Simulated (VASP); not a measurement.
**GaN (F-43m) under uniaxial stress along [111]**

Wanted: the response of GaN to uniaxial stress along [111], as a table, with a fit that predicts a row left out.

Calculated with VASP 6.6.1; LDA; plane waves and PAW (Ga_d, N); cell typed or built by script, in the first sound run; inputs show where later runs differ.

**1. Set-up**

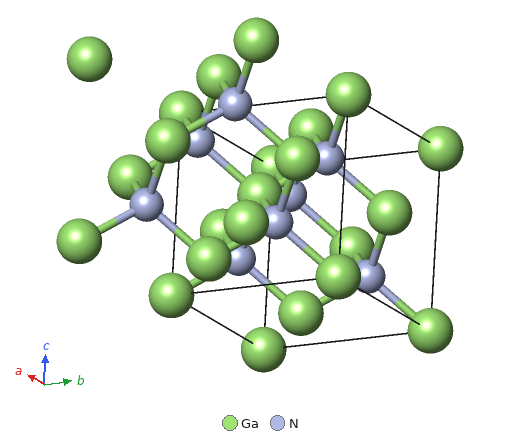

The cell as given, from a free direction (gallium green, nitrogen light blue). 2×1×1 cells are drawn. This picture shows the conventional cell, with its axes. Bonds to atoms that aren't drawn are left out. Some periodic images of atoms are drawn too.

Structure file:

```cif
data_structure
_symmetry_space_group_name_H-M 'F-43m'
_symmetry_Int_Tables_number 216
_cell_length_a 4.5000
_cell_length_b 4.5000
_cell_length_c 4.5000
_cell_angle_alpha 90.000
_cell_angle_beta 90.000
_cell_angle_gamma 90.000
_cell_volume 91.12
loop_
_atom_site_label
_atom_site_type_symbol
_atom_site_symmetry_multiplicity
_atom_site_Wyckoff_symbol
_atom_site_fract_x
_atom_site_fract_y
_atom_site_fract_z
_atom_site_occupancy
Ga1 Ga 4 a 0.00000 0.00000 0.00000 1
N1 N 4 d 0.25000 0.25000 0.75000 1
```

**2. Relax the crystal, LDA**

The series starts from the cell that this level prefers, so that zero strain is near zero stress.

This step took 2 runs in a row; the last is shown.

Level: LDA; plane waves and PAW (Ga_d, N); cell typed or built by script.

INCAR

```
SYSTEM = GaN
PREC = Accurate
ENCUT = 600
EDIFF = 1E-07
NELM = 120
ISMEAR = 0
SIGMA = 0.02
LREAL = .FALSE.
ALGO = Normal
GGA = CA
NBANDS = 15
LASPH = .TRUE.
LORBIT = 11
LWAVE = .FALSE.
LCHARG = .FALSE.
KPAR = 12
IBRION = 2
NSW = 40
ISIF = 3
EDIFFG = -0.005
POTIM = 0.4
```

POSCAR

```
GaN
1.0
    0.0000000000      2.2313343091      2.2313343091
    2.2313343091      0.0000000000      2.2313343091
    2.2313343091      2.2313343091      0.0000000000
Ga N
1 1
Direct
    0.0000000000      0.0000000000      0.0000000000
    0.2500000000      0.2500000000      0.2500000000
```

KPOINTS

```
Automatic mesh
0
Gamma
11 11 11
0 0 0
```

The projector-augmented-wave data sets are Ga_d and N (LDA family, release 64).

On the command line:

```sh
> mpirun -np 12 vasp_std
```

The log of the run:

```text
[banner, memory and clock lines left out]
running   12 mpi-ranks, on    1 nodes
[...]
|                                                                             |
|           W    W    AA    RRRRR   N    N  II  N    N   GGGG   !!!           |
|           W    W   A  A   R    R  NN   N  II  NN   N  G    G  !!!           |
|           W    W  A    A  R    R  N N  N  II  N N  N  G       !!!           |
|           W WW W  AAAAAA  RRRRR   N  N N  II  N  N N  G  GGG   !            |
|           WW  WW  A    A  R   R   N   NN  II  N   NN  G    G                |
|           W    W  A    A  R    R  N    N  II  N    N   GGGG   !!!           |
|                                                                             |
|     For optimal performance we recommend to set                             |
|       NCORE = 2 up to number-of-cores-per-socket                            |
|     NCORE specifies how many cores store one orbital (NPAR=cpu/NCORE).      |
|     This setting can greatly improve the performance of VASP for DFT.       |
[...]
|     Unfortunately you need to use the default for GW and RPA                |
|     calculations (for HF NCORE is supported but not extensively tested      |
|     yet).                                                                   |
|                                                                             |

 LDA part: xc-table for (Slater(with rela. corr.)+CA(PZ))
 , standard interpolation
 POSCAR, INCAR and KPOINTS ok, starting setup
[...]
entering main loop
       N       E                     dE             d eps       ncg     rms          rms(c)
DAV:   1     0.857532580153E+02    0.85753E+02   -0.10353E+04  1880   0.234E+03
DAV:   2    -0.962955588987E+01   -0.95383E+02   -0.88750E+02  1925   0.361E+02
DAV:   3    -0.159400123772E+02   -0.63105E+01   -0.62836E+01  1827   0.774E+01
DAV:   4    -0.160128846994E+02   -0.72872E-01   -0.72858E-01  2165   0.873E+00
[...]
DAV:  11    -0.139446167820E+02    0.68215E-04   -0.22576E-04  2527   0.281E-01    0.128E-02
DAV:  12    -0.139446187308E+02   -0.19488E-05   -0.17683E-05  1939   0.487E-02    0.284E-03
DAV:  13    -0.139446186893E+02    0.41504E-07   -0.66328E-07  2552   0.156E-02
   1 F= -.13944619E+02 E0= -.13944619E+02  d E =-.139446E+02
[...]
reached required accuracy - stopping structural energy minimisation
```

It took 6.8 s on 12 MPI ranks of Intel Xeon Platinum 8375C at 2.90GHz (Ice Lake), shared host; peak memory 1.8 GiB.

The logs omit lines about the potential files and the build; timing stands in the text.

OUTCAR, selected parts (step 2):

```text
  Total        0.0013547      0.0013547      0.0013547      0.0000000      0.0000000      0.0000000
  in kB        0.0976821      0.0976821      0.0976821      0.0000000      0.0000000      0.0000000
  external PRESSURE =       0.0976821 kB  Pullay stress =       0.0000000 kB

 POSITION                                       TOTAL-FORCE (eV/Angst)
 -----------------------------------------------------------------------------------
      0.00000      0.00000      0.00000         0.000000      0.000000      0.000000
      1.11567      1.11567      1.11567        -0.000000     -0.000000     -0.000000
 -----------------------------------------------------------------------------------
    total drift:                               -0.000000     -0.000000      0.000000

  FREE ENERGIE OF THE ION-ELECTRON SYSTEM (eV)
  ---------------------------------------------------
  free  energy   TOTEN  =       -13.9446186893 eV

  energy  without entropy=      -13.9446186893  energy(sigma->0) =      -13.94461869

 reached required accuracy - stopping structural energy minimisation

[... 3 further parts left out ...]
[key lines of the parts left out:]
E-fermi :   5.4486
```

Numbers from this step:

```
energy(sigma→0) of the program : -13.9446 eV
stress, compression positive   : 0.01 along [111], 0.01 across it (mean), GPa
volume                         : 22.219 Å³
ionic steps                    : 1
```

**3. Strain across the axis, LDA**

One member in full: the axis is strained by 0.5 %, and the two directions across it are strained alike until their mean stress is under 0.012 GPa or five steps are spent.

Level: LDA; plane waves and PAW (Ga_d, N); cell typed or built by script.

INCAR: that of step 2 with these lines changed.

```diff
@@ -15,7 +15,7 @@
 LCHARG = .FALSE.
-KPAR = 12
-IBRION = 2
-NSW = 40
-ISIF = 3
-EDIFFG = -0.005
-POTIM = 0.4
+KPAR = 3
+IBRION = 1
+NSW = 25
+ISIF = 2
+EDIFFG = -0.004
+POTIM = 0.3
```

POSCAR

```
GaN
1.0
    0.0087765820      2.2381026900      2.2381026900
    2.2381026900      0.0087765820      2.2381026900
    2.2381026900      2.2381026900      0.0087765820
Ga N
1 1
Direct
    0.0000000000      0.0000000000      0.0000000000
    0.2500000000      0.2500000000      0.2500000000
```

KPOINTS is that of step 2.

On the command line:

```sh
> mpirun -np 3 vasp_std
```

The log of the run:

```text
[banner, memory and clock lines left out]
running    3 mpi-ranks, on    1 nodes
[...]
LDA part: xc-table for (Slater(with rela. corr.)+CA(PZ))
 , standard interpolation
 POSCAR, INCAR and KPOINTS ok, starting setup
[...]
entering main loop
       N       E                     dE             d eps       ncg     rms          rms(c)
DAV:   1     0.875526973588E+02    0.87553E+02   -0.10237E+04  4880   0.235E+03
DAV:   2    -0.947914210927E+01   -0.97032E+02   -0.90603E+02  4933   0.364E+02
DAV:   3    -0.159309328496E+02   -0.64518E+01   -0.64194E+01  4877   0.780E+01
DAV:   4    -0.160058497372E+02   -0.74917E-01   -0.74901E-01  5470   0.877E+00
[...]
DAV:  11    -0.139438956498E+02    0.71362E-04   -0.23304E-04  6731   0.287E-01    0.138E-02
DAV:  12    -0.139438976299E+02   -0.19801E-05   -0.18041E-05  4954   0.488E-02    0.362E-03
DAV:  13    -0.139438975794E+02    0.50455E-07   -0.68803E-07  6812   0.156E-02
   1 F= -.13943898E+02 E0= -.13943898E+02  d E =-.139439E+02
 BRION: g(F)=  0.204E-03 g(S)=  0.000E+00
[...]
N       E                     dE             d eps       ncg     rms          rms(c)
DAV:   1    -0.139439998479E+02   -0.10222E-03   -0.22765E-02  4436   0.123E+00    0.148E-02
DAV:   2    -0.139440283117E+02   -0.28464E-04   -0.33527E-04  5150   0.198E-01    0.710E-03
DAV:   3    -0.139440267780E+02    0.15337E-05   -0.66715E-06  6201   0.349E-02    0.219E-03
DAV:   4    -0.139440267253E+02    0.52728E-07   -0.63738E-07  5250   0.104E-02
   2 F= -.13944027E+02 E0= -.13944027E+02  d E =-.129146E-03
 BRION: g(F)=  0.138E-04 g(S)=  0.000E+00 retain N=  1 mean eig= 1.35
 eig:   1.353
[...]
N       E                     dE             d eps       ncg     rms          rms(c)
DAV:   1    -0.139440330085E+02   -0.62306E-05   -0.28355E-03  4429   0.433E-01    0.540E-03
DAV:   2    -0.139440365519E+02   -0.35433E-05   -0.41830E-05  5199   0.699E-02    0.258E-03
DAV:   3    -0.139440363516E+02    0.20023E-06   -0.82637E-07  6129   0.126E-02    0.810E-04
DAV:   4    -0.139440363439E+02    0.77011E-08   -0.66753E-08  3837   0.375E-03
   3 F= -.13944036E+02 E0= -.13944036E+02  d E =-.961869E-05
 BRION: g(F)=  0.303E-09 g(S)=  0.000E+00 retain N=  1 mean eig= 1.36
 eig:   1.359
 reached required accuracy - stopping structural energy minimisation
```

It took 43 s on 3 MPI ranks; peak memory 0.53 GiB; 2.1 min of CPU time.

OUTCAR, selected parts (step 3):

```text
  Total       -0.0877423     -0.0877423     -0.0877423     -0.0879743     -0.0879743     -0.0879743
  in kB       -6.3068352     -6.3068352     -6.3068352     -6.3235159     -6.3235159     -6.3235159
  external PRESSURE =      -6.3068352 kB  Pullay stress =       0.0000000 kB

 POSITION                                       TOTAL-FORCE (eV/Angst)
 -----------------------------------------------------------------------------------
      0.00134      0.00134      0.00134         0.000042      0.000042      0.000042
      1.11990      1.11990      1.11990        -0.000042     -0.000042     -0.000042
 -----------------------------------------------------------------------------------
    total drift:                                0.000040      0.000040      0.000040

  FREE ENERGIE OF THE ION-ELECTRON SYSTEM (eV)
  ---------------------------------------------------
  free  energy   TOTEN  =       -13.9440363439 eV

  energy  without entropy=      -13.9440363439  energy(sigma->0) =      -13.94403634

[... 1 part as in an earlier step ...]

[... 3 further parts left out ...]
[key lines of the parts left out:]
E-fermi :   5.5284
```

Numbers from this step:

```
energy(sigma→0) of the program : -13.9440 eV
stress, compression positive   : -1.90 along [111], 0.00 across it (mean), GPa
ionic steps                    : 3
```

**4. Band edges, TB-mBJ with spin-orbit coupling**

Short lines in KPOINTS_OPT sample the zone centre along and across the axis, for masses, and the other valleys.

Level: TB-mBJ, spin-orbit coupling; plane waves and PAW (Ga_d, N); cell typed or built by script.

INCAR

```
SYSTEM = GaN
PREC = Accurate
ENCUT = 600
EDIFF = 1E-06
NELM = 150
ISMEAR = 0
SIGMA = 0.02
LREAL = .FALSE.
ALGO = Normal
METAGGA = MBJ
LASPH = .TRUE.
LNONCOLLINEAR = .TRUE.
MAGMOM = 0 0 0 0 0 0
NBANDS = 28
GGA_COMPAT = .FALSE.
LSORBIT = .TRUE.
LWAVE = .FALSE.
LCHARG = .FALSE.
KPAR = 3
```

POSCAR

```
GaN
1.0
    0.0087765820      2.2381026900      2.2381026900
    2.2381026900      0.0087765820      2.2381026900
    2.2381026900      2.2381026900      0.0087765820
Ga N
1 1
Direct
    0.0002989099      0.0002989099      0.0002989099
    0.2497010901      0.2497010901      0.2497010901
```

KPOINTS

```
Automatic mesh
0
Gamma
9 9 9
0 0 0
```

KPOINTS_OPT

```
Line mode
6
Line-mode
Reciprocal
  0.00000000   0.00000000   0.00000000
  0.02060583   0.02060583   0.02060583

  0.00000000   0.00000000   0.00000000
 -0.01254437   0.01254437  -0.00000000

  0.31000000   0.31000000   0.00000000
  0.50000000   0.50000000   0.00000000

  0.00000000   0.31000000   0.31000000
  0.00000000   0.50000000   0.50000000

  0.45000000   0.45000000   0.45000000
  0.50000000   0.50000000   0.50000000

  0.45000000   0.00000000   0.00000000
  0.50000000   0.00000000   0.00000000

  0.42500000   0.42500000   0.00000000
  0.42506984   0.44281026   0.01781026

  0.50000000   0.50000000   0.50000000
  0.48745563   0.51254437   0.50000000
```

On the command line:

```sh
> mpirun -np 3 vasp_ncl
```

The log of the run:

```text
[banner, memory and clock lines left out]
running    3 mpi-ranks, on    1 nodes
[...]
|                                                                             |
|               ----> ADVICE to this user running VASP <----                  |
|                                                                             |
|     You enforced a specific xc type in the INCAR file but a different       |
|     [... a line on the potential file left out ...]
|     I HOPE YOU KNOW WHAT YOU ARE DOING!                                     |
|                                                                             |

 LDA part: xc-table for (None), standard interpolation
 POSCAR, INCAR and KPOINTS ok, starting setup
[...]
entering main loop
       N       E                     dE             d eps       ncg     rms          rms(c)
DAV:   1     0.125565869946E+03    0.12557E+03   -0.94319E+03 10848   0.253E+03
DAV:   2    -0.143811306673E+02   -0.13995E+03   -0.12977E+03  9784   0.494E+02
DAV:   3    -0.330213131816E+02   -0.18640E+02   -0.18305E+02 10588   0.140E+02
DAV:   4    -0.336242069169E+02   -0.60289E+00   -0.60062E+00 10500   0.264E+01
[...]
DAV:  48    -0.294626155368E+02   -0.50042E-05   -0.14124E-11  4728   0.661E-05    0.274E-06
DAV:  49    -0.294626167953E+02   -0.12585E-05   -0.76913E-12  4716   0.386E-05    0.261E-06
DAV:  50    -0.294626177526E+02   -0.95731E-06   -0.21210E-12  4736   0.297E-05
   1 F= -.29462618E+02 E0= -.29462618E+02  d E =-.438080E-38  mag=    -0.0000     0.0000    -0.0000
 Start KPOINTS_OPT (optional k-point list driver)
k-point batch [1-48\48]
       N       E                     dE             ncg
DAV:   1     0.469098981761E+04   -0.21762E+05     3212
DAV:   2    -0.200378407348E+04   -0.66948E+04     2864
DAV:   3    -0.282240820070E+04   -0.81862E+03     3192
DAV:   4    -0.284505910369E+04   -0.22651E+02     2932
DAV:   5    -0.284547583704E+04   -0.41673E+00     3204
DAV:   6    -0.284549135534E+04   -0.15518E-01     3516
DAV:   7    -0.284549169775E+04   -0.34240E-03     3388
DAV:   8    -0.284549170255E+04   -0.48028E-05     2392
DAV:   9    -0.284549170275E+04   -0.19998E-06     1780
```

Elapsed: 14 min, on 3 MPI ranks; peak memory 1.5 GiB.

OUTCAR, selected parts (step 4):

```text
  LATTYP: Found a trigonal (rhomboedric) cell.
 ALAT       =     3.1651673463
 COS(alpha) =     0.5039175639

 Subroutine GETGRP returns: Found  6 space group operations
 (whereof  6 operations were pure point group operations)

The static configuration has the point symmetry C_3v.

 Found    165 irreducible k-points:

   k-points           NKPTS =    165   k-points in BZ     NKDIM =    165   number of bands    NBANDS=     28

   dimension x,y,z NGX =    28 NGY =   28 NGZ =   28
   dimension x,y,z NGXF=    56 NGYF=   56 NGZF=   56

   ENCUT  =  600.0 eV  44.10 Ry    6.64 a.u.   6.32  6.32  6.32*2*pi/ulx,y,z

   NELECT =      18.0000    total number of electrons

 E-fermi :   6.3015

 k-point     1 :       0.0000    0.0000    0.0000
  band No.  band energies     occupation
    ...
     14       6.0868      1.00000
     15       6.1221      1.00000
     16       6.1221      1.00000
     17       6.1257      1.00000
     18       6.1257      1.00000
     19       9.1328      0.00000
     20       9.1328      0.00000
     21      17.7714      0.00000
     22      17.7714      0.00000
     23      18.0803      0.00000
    ...

 k-point     2 :       0.1111    0.0000    0.0000
  band No.  band energies     occupation
    ...
     14       5.0312      1.00000
     15       5.9660      1.00000
     16       5.9690      1.00000
     17       5.9981      1.00000
     18       6.0029      1.00000
     19       9.9870      0.00000
     20       9.9876      0.00000
     21      17.4038      0.00000
     22      17.4062      0.00000
     23      18.0997      0.00000
    ...

  Total     -113.3399380   -113.3399380   -113.3399380     -0.1006566     -0.1006566     -0.1006566
  in kB    -8146.7736148  -8146.7736148  -8146.7736148     -7.2351045     -7.2351045     -7.2351045
  external PRESSURE =   -8146.7736148 kB  Pullay stress =       0.0000000 kB

 POSITION                                       TOTAL-FORCE (eV/Angst)
 -----------------------------------------------------------------------------------
      0.00134      0.00134      0.00134        -0.039532     -0.039532     -0.039532
      1.11990      1.11990      1.11990         0.039532      0.039532      0.039532
 -----------------------------------------------------------------------------------
    total drift:                               -0.109355     -0.109355     -0.109355

  FREE ENERGIE OF THE ION-ELECTRON SYSTEM (eV)
  ---------------------------------------------------
  free  energy   TOTEN  =       -29.4626177526 eV

  energy  without entropy=      -29.4626177526  energy(sigma->0) =      -29.46261775

 Spin-Orbit-Coupling matrix elements
 Ion:    1  E_soc:     -0.0097120
 Ion:    2  E_soc:     -0.0000805

[... 1 part as in an earlier step ...]

[... 7 further parts left out ...]
```

**5. Band edges, r2SCAN with spin-orbit coupling**

Short lines in KPOINTS_OPT sample the zone centre along and across the axis, for masses, and the other valleys.

Level: r2SCAN, spin-orbit coupling; plane waves and PAW (Ga_d, N); cell typed or built by script.

INCAR: that of step 4 with these lines changed.

```diff
@@ -4,3 +4,3 @@
 EDIFF = 1E-06
-NELM = 150
+NELM = 100
 ISMEAR = 0
@@ -9,3 +9,3 @@
 ALGO = Normal
-METAGGA = MBJ
+METAGGA = R2SCAN
 LASPH = .TRUE.
```

POSCAR is that of step 4.

KPOINTS is that of step 4.

KPOINTS_OPT is that of step 4.

On the command line:

```sh
> mpirun -np 3 vasp_ncl
```

The log of the run:

```text
[banner, memory and clock lines left out]
running    3 mpi-ranks, on    1 nodes
[...]
[... a notice as in an earlier step ...]

 LDA part: xc-table for (None), standard interpolation
 POSCAR, INCAR and KPOINTS ok, starting setup
[...]
entering main loop
       N       E                     dE             d eps       ncg     rms          rms(c)
DAV:   1     0.302967289104E+01    0.30297E+01   -0.97691E+03 10872   0.266E+03
DAV:   2    -0.142211775772E+03   -0.14524E+03   -0.13527E+03  9676   0.530E+02
DAV:   3    -0.161396187985E+03   -0.19184E+02   -0.18849E+02 10736   0.144E+02
DAV:   4    -0.162001921218E+03   -0.60573E+00   -0.60361E+00 10172   0.271E+01
[...]
DAV:  17    -0.157004728985E+03    0.32695E-05   -0.15341E-05 12628   0.435E-02    0.217E-02
DAV:  18    -0.157004727410E+03    0.15750E-05   -0.11893E-06  8480   0.131E-02    0.125E-02
DAV:  19    -0.157004726796E+03    0.61481E-06   -0.62897E-07  6784   0.144E-02
   1 F= -.15700473E+03 E0= -.15700473E+03  d E =-.264123E-40  mag=    -0.0000     0.0000    -0.0000
 Start KPOINTS_OPT (optional k-point list driver)
k-point batch [1-48\48]
       N       E                     dE             ncg
DAV:   1     0.385450036339E+04   -0.22599E+05     3196
DAV:   2    -0.295127665382E+04   -0.68058E+04     2864
DAV:   3    -0.382324957640E+04   -0.87197E+03     3148
DAV:   4    -0.385020081563E+04   -0.26951E+02     2996
DAV:   5    -0.385064923374E+04   -0.44842E+00     3124
DAV:   6    -0.385066461319E+04   -0.15379E-01     3464
DAV:   7    -0.385066505388E+04   -0.44070E-03     3452
DAV:   8    -0.385066506094E+04   -0.70587E-05     2376
DAV:   9    -0.385066506112E+04   -0.18032E-06     1808
```

Run time: 16 min. Hardware: 3 MPI ranks; peak memory 1.5 GiB.

From OUTCAR (step 5):

```text
  Total        0.7964850      0.7964850      0.7964850     -0.0910381     -0.0910381     -0.0910381
  in kB       57.2506345     57.2506345     57.2506345     -6.5437372     -6.5437372     -6.5437372
  external PRESSURE =      57.2506345 kB  Pullay stress =       0.0000000 kB

 POSITION                                       TOTAL-FORCE (eV/Angst)
 -----------------------------------------------------------------------------------
      0.00134      0.00134      0.00134         0.002598      0.002598      0.002598
      1.11990      1.11990      1.11990        -0.002598     -0.002598     -0.002598
 -----------------------------------------------------------------------------------
    total drift:                                0.000593      0.000593      0.000593

  FREE ENERGIE OF THE ION-ELECTRON SYSTEM (eV)
  ---------------------------------------------------
  free  energy   TOTEN  =      -157.0047267955 eV

  energy  without entropy=     -157.0047267955  energy(sigma->0) =     -157.00472680

[... 2 parts as in an earlier step ...]

[... 1 further part left out ...]
[key lines of the parts left out:]
E-fermi :   5.5986
```

Numbers from this step:

```
energy(sigma→0) of the program : -157.0047 eV
stress, compression positive   : 4.42 along [111], 6.38 across it (mean), GPa
```

The run ends at a pressure of 5.73 GPa, with forces up to 0.0045 eV/Å.

(Part 1 of 2 ends here.)

[Lines on the potential files, build, host, timing and source positions are cut from VASP's logs without a mark.]

[Logs are printed without paths, hosts, clocks, repeated set-up lines and the standing remarks that a program may print on its own settings, such as how far it seeks lower states.]

[Hosts, paths, dates, database ids (printed as entryN), source tags and the programs' standing remarks are cut or masked in the printed files.]

[In band tables of VASP the shares of atoms and orbitals are scaled to a sum of 1 inside the atoms' spheres.]
